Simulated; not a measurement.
**CH7NSiZn (SMILES C[SiH2][Zn][NH2]): density, localisation and related maps**

The calculation's input:

```
crystal:
  periodic: [false, false, false]
  atoms:
    - {symbol: C, position_ang: [-1.351997, 1.628684, 0.168625]}
    - {symbol: Si, position_ang: [0.362797, 1.075323, -0.385215]}
    - {symbol: Zn, position_ang: [0.784069, -1.214489, -0.043390]}
    - {symbol: N, position_ang: [1.198268, -2.977139, 0.173333]}
    - {symbol: H, position_ang: [-2.130897, 1.090473, -0.375797]}
    - {symbol: H, position_ang: [-1.497239, 1.441689, 1.234767]}
    - {symbol: H, position_ang: [-1.488122, 2.697495, -0.011084]}
    - {symbol: H, position_ang: [1.384261, 1.888890, 0.341376]}
    - {symbol: H, position_ang: [0.530102, 1.413326, -1.831005]}
    - {symbol: H, position_ang: [1.494575, -3.344062, 1.064765]}
    - {symbol: H, position_ang: [0.714183, -3.700191, -0.336366]}
basis:
  gaussian: {orbitals: def2-TZVPP}
hamiltonian: {xc: pbe0, dispersion: d4}
output: {orbitals: {seedname: orbitals}}
```

Command:

```sh
dft run in.yaml --threads 4 --pin off --events-out ev --progress --plain --max-ram 10444MiB
```

Geometry: PBE0-D4/def2-TZVP.

Theory: RKS PBE0-D4/def2-TZVPP.

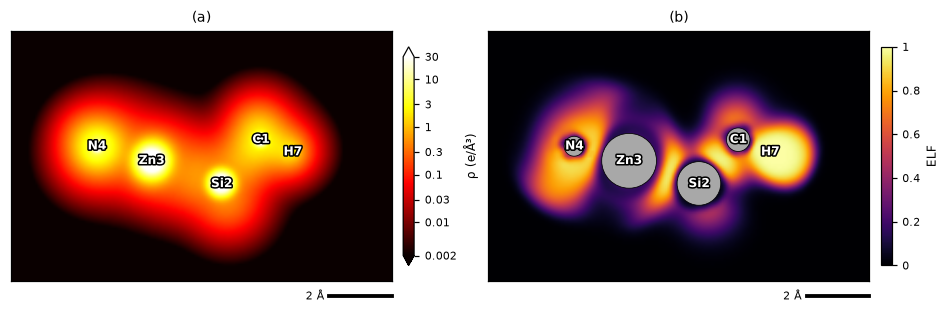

Figure 1. (a) electron density; (b) ELF on the plane of atoms C1, Si2 and Zn3. Grey discs cover the atomic cores in the ELF map.

Q: Read the bonding off the picture.

A: The plane passes through C, Si, Zn, N and H nuclei. Zn–N (1.82 Å): ρ at the midpoint is about 0.9 e/Å³; the ELF peaks at about 0.85 in the valence shell of N, 0.7 Å from its nucleus, and is about 0.25 at the midpoint. C–Si (1.89 Å): ρ at the midpoint is about 0.93 e/Å³; the ELF peaks at about 0.95 between the atoms: a shared electron pair. Zn–Si (2.35 Å): the density is about 0.53 e/Å³ at the midpoint; the ELF peaks at about 0.95 between the atoms, as expected for localised, covalent bonding. C–H (1.09 Å): ρ is about 2 e/Å³ halfway; the ELF climbs to about 1 towards the hydrogen, as it does in any bond to H; an ordinary covalent bond to hydrogen. The ELF also peaks beside N4, away from the bonds: lone-pair regions.

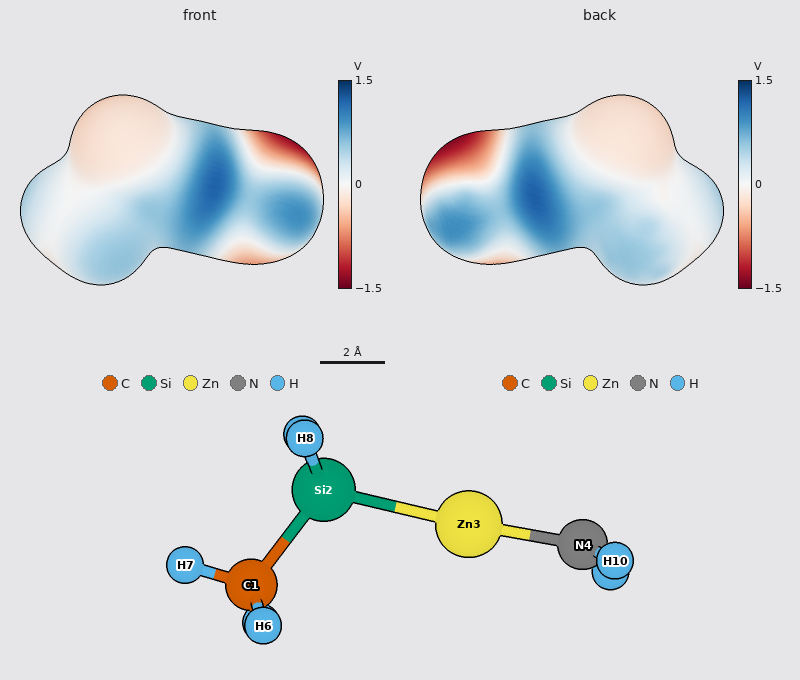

Figure 2. The electrostatic potential painted on the density surface at 0.001 e/bohr³, seen from the front and from behind; the colour scale runs from red (negative) to blue (positive). The bare structure is drawn below in the same view.

Q: Describe the electrostatic potential map.

A: The most negative region (about −1.3 V) lies over N4, the most positive (about +1.2 V) over Zn3. N4 is a likely acceptor of a hydrogen bond.

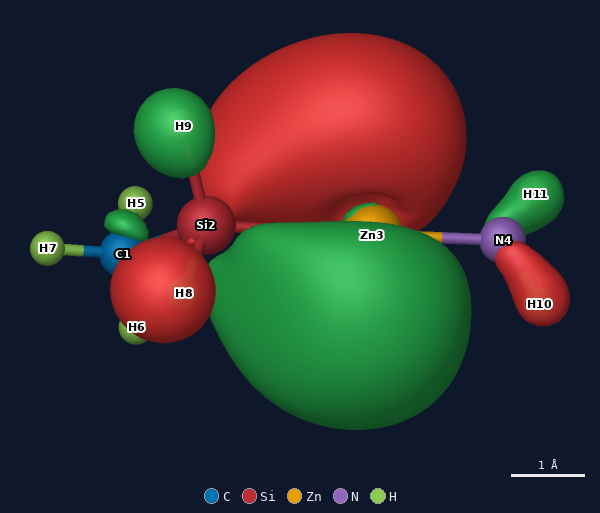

Figure 3. One frontier orbital at ±0.08 Å⁻³ᐟ² (green and red are the two phases), seen from one side.

Q: Which orbital is it: HOMO or LUMO?

A: The LUMO, at −0.63 eV. By Hirshfeld shares it lies mainly on Zn3 (about 60 %) and Si2 (about 20 %).

The PBE0-D4/def2-TZVPP single point behind this (11 atoms in its input) needed 7.5 s on 4 threads of Intel Xeon at 2.5 GHz. The host was shared, so the time is rough. The program was a development build.
